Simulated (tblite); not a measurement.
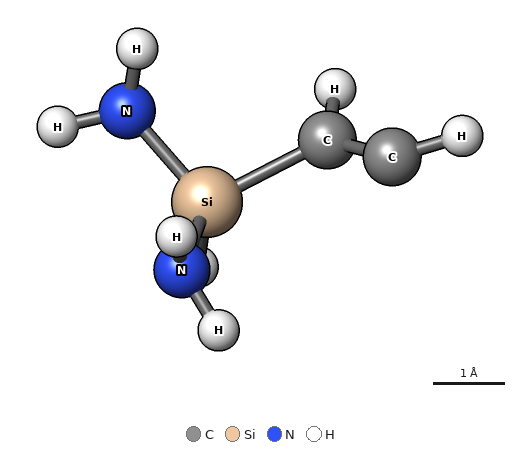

*The structure as given in the input (ball-and-stick view, seen at a tilt).*

**Dissociation calculation of C2H7N2Si**

C2H7N2Si, multiplicity 2, computed with IPEA1-xTB, R-SCC (tblite 0.8.0).

The geometry comes from this level: GFN2-xTB.

Input (xtb_job.py):
```python
import json
import numpy as np
from tblite.interface import Calculator

symbols = ["C", "C", "Si", "N", "N", "H", "H", "H", "H", "H", "H", "H"]
numbers = np.array([6, 6, 14, 7, 7, 1, 1, 1, 1, 1, 1, 1])
positions = np.array([  # bohr
    [-3.637402, 1.623256, -1.640169],
    [-2.112374, 1.747392, 0.252089],
    [0.368175, -0.771632, 0.971074],
    [3.066043, 0.949871, 1.597404],
    [0.805269, -3.021710, -1.365403],
    [-5.139167, 2.644313, -2.514129],
    [-2.102642, 3.291997, 1.630380],
    [-0.252222, -2.200888, 3.254675],
    [4.665564, -0.003326, 1.984269],
    [3.469046, 2.472537, 0.530106],
    [-0.589840, -4.287033, -1.640169],
    [1.459530, -2.444795, -3.060109],
])

def run(atoms, charge, uhf):
    xtb = Calculator("IPEA1-xTB", numbers[atoms], positions[atoms], charge=charge, uhf=uhf)
    xtb.set("verbosity", 0)
    return xtb.singlepoint()

res = run(list(range(len(numbers))), 0, 1)
a, b = [0, 1, 2, 3, 4, 6, 7, 8, 9, 10, 11], [5]  # atoms on either side of the bond
channels = [[0, 0, 0, 1], [1, 1, -1, 0]]  # charge and unpaired electrons of a, then of b
print(f"whole molecule: E = {res.get('energy'):.8f} Eh")
print("fragment a:", " ".join(symbols[i] for i in a), "  fragment b:", " ".join(symbols[i] for i in b))
de = []
for qa, na, qb, nb in channels:
    ea, eb = run(a, qa, na).get("energy"), run(b, qb, nb).get("energy")
    de.append(float(ea + eb - res.get("energy")))
    print(f"a({qa:+d}, {na}) + b({qb:+d}, {nb}): E(a) = {ea:.6f}, E(b) = {eb:.6f} Eh, snapping energy {de[-1] * 2625.4996:.3f} kJ/mol")
out = {k: np.asarray(res.get(k)).tolist() for k in ("energy", "gradient", "charges", "dipole", "orbital-energies", "orbital-occupations")}
out.update(symbols=symbols, positions=(positions * 0.529177210903).tolist(), snap=de)
json.dump(out, open("results.json", "w"))
```

Run on 1 thread of Intel Xeon @ 2.50GHz (Skylake/Cascade Lake), 189 GiB of memory available, shared host.

Launched with:
```bash
python xtb_job.py
```

Output:
```
whole molecule: E = -18.19775652 Eh
fragment a: C C Si N N H H H H H H   fragment b: H
a(+0, 0) + b(+0, 1): E(a) = -17.593822, E(b) = -0.386674 Eh, snapping energy 570.417 kJ/mol
a(+1, 1) + b(-1, 0): E(a) = -17.098494, E(b) = -0.620929 Eh, snapping energy 1255.864 kJ/mol
```

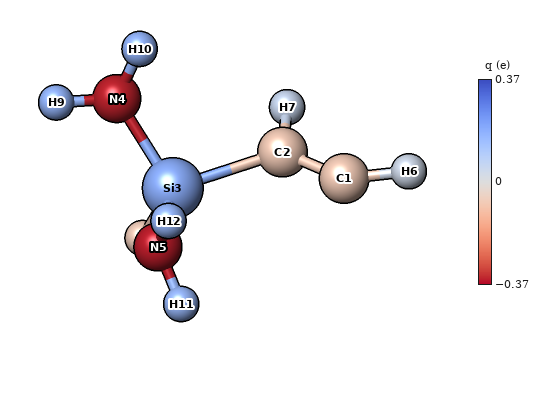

*Mulliken charges, as the colour of each atom (ball-and-stick view, seen at a tilt; atoms are numbered from 1 in the order of the input).*

By element: C −0.07, Si +0.18, N −0.35 and H −0.06 to +0.16 e.

Summary:

| quantity | value |
| --- | --- |
| outcome | converged |
| total energy | −18.197757 hartree |
| basis functions | 43 |
| largest force | 1.832 eV/Å |
| dipole moment | 2.11 D |
| peak memory | 0.07 GiB |

The record of the run, not the program, notes: no spin polarisation.

The tblite run behind this (12 atoms in its input) took 0.37 s on one thread of Intel Xeon at 2.5 GHz (Skylake/Cascade Lake). The machine was shared with other jobs.
